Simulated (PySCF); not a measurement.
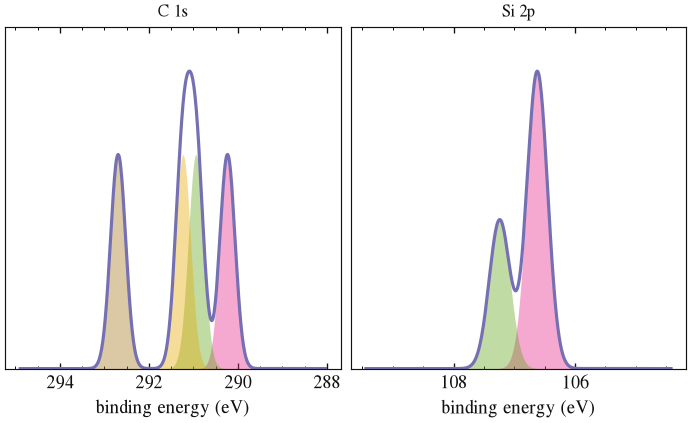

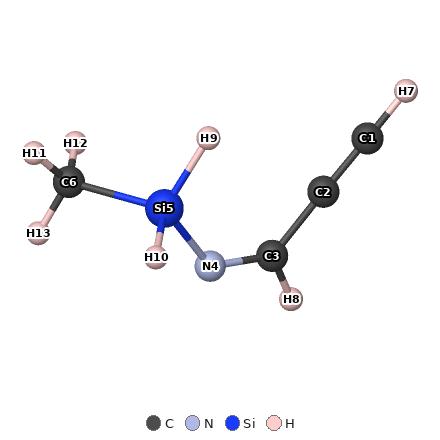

Simulated XPS of C₄H₇NSi, SMILES C#C/C=N\[SiH2]C. Vertical core-electron binding energies by ΔSCF (B3LYP, pcX-2 on the ionised atom, pcseg-1 elsewhere, spin-free X2C; PySCF, at a PBE0-D3(BJ)/def2-SVP geometry (no frequency check)), gas phase, against the vacuum level. One atom of each kind was ionised; within a panel, areas follow the number of like atoms and 2j + 1 (2p levels are split by first-order spin-orbit coupling, an approximation), each panel is scaled alone, Gaussians of 0.4 eV full width. Only the regions named are shown. Lines closer than the width merge in the curve.

Question: Which atoms give which peak?

Answer:
```tsv
level	atoms	binding energy (eV)
C 1s	C3	292.7
C 1s	C2	291.2
C 1s	C1	290.9
C 1s	C6	290.2
Si 2p1/2	Si5	107.2
Si 2p3/2	Si5	106.6
```

Question: How large is the chemical shift across the C 1s region?

Answer: 2.5 eV, from C6 at 290.2 eV to C3 at 292.7 eV.

Note: one conformer of a flexible molecule.

Time and hardware: the PySCF run behind this (13 atoms in its input) needed 51 s (wall time) on one thread of Arm Neoverse V2, with a peak memory of 0.71 GiB. The host was shared with other jobs, which can slow a run.
